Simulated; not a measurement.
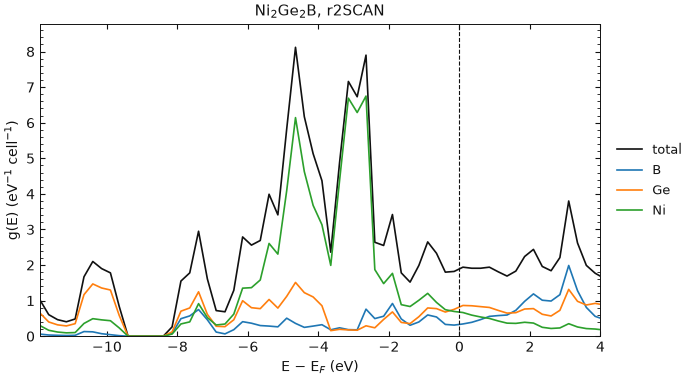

Density of states. Energies are counted from the Fermi level. The partial curves are projected on Löwdin-orthogonalised atomic shells.

The input:

```
crystal:
  lattice:
    - [-0.013298, 3.653901, -0.01785]
    - [3.619671, -0.013298, 0.009747]
    - [1.790332, 1.843845, -4.779671]
  atoms:
    - { symbol: B, position: [0.000516, 0.994365, 0.998479] }
    - { symbol: Ni, position: [0.752243, 0.270752, 0.498263] }
    - { symbol: Ni, position: [0.254358, 0.745459, 0.500254] }
    - { symbol: Ge, position: [0.337922, 0.344508, 0.321887] }
    - { symbol: Ge, position: [0.663906, 0.663755, 0.677515] }
kpoints:
  mp_grid: { grid: [5, 5, 4], shift: [0.0, 0.0, 0.5] }
magnetization:
  spin_polarized: false
scf:
  occupations: { method: methfessel_paxton, width: 0.0314 }
  lower_state_search: "off"
  max_iter: 200
hamiltonian:
  pseudopotentials: { kind: paw }
  xc: r2scan
basis:
  ecutwfc: 500
  fft_grid_basis: typed
output:
  forces: true
  stress: true
  eigenvalues: true
  bader: true
  populations: true
  elf: true
  write_potential: true
  volumetric_format: npy
  dos:
    e_range: [-12, 8]
    de: 0.05
    projected: { site_lists: { B: [B], Ge: [Ge], Ni: [Ni] } }
checkpoint:
  read: saved_state
```

Q: Metal or insulator, and how many states lie at the Fermi level?

A: It is a metal. The density of states at the Fermi level is about 1.9 per eV and cell (mean within 0.25 eV), or 0.38 per atom.

Q: Which states dominate at the Fermi level?

A: By projected weight, the states within 0.3 eV of the Fermi level are Ge (45 %), Ni (35 %) and B (20 %).

The run has no spin polarisation, so a magnetic state may lie lower. The structure was built from a prototype or by substitution, so it need not be a known phase. The atoms aren't at rest in this cell (largest force 9.5 eV/Å), so the relaxed material can differ. The cell is at 65 GPa in this functional.

Cost: the run behind this (5 atoms in its input) needed 91 s on 2 threads (processor not recorded). The program was a development build.
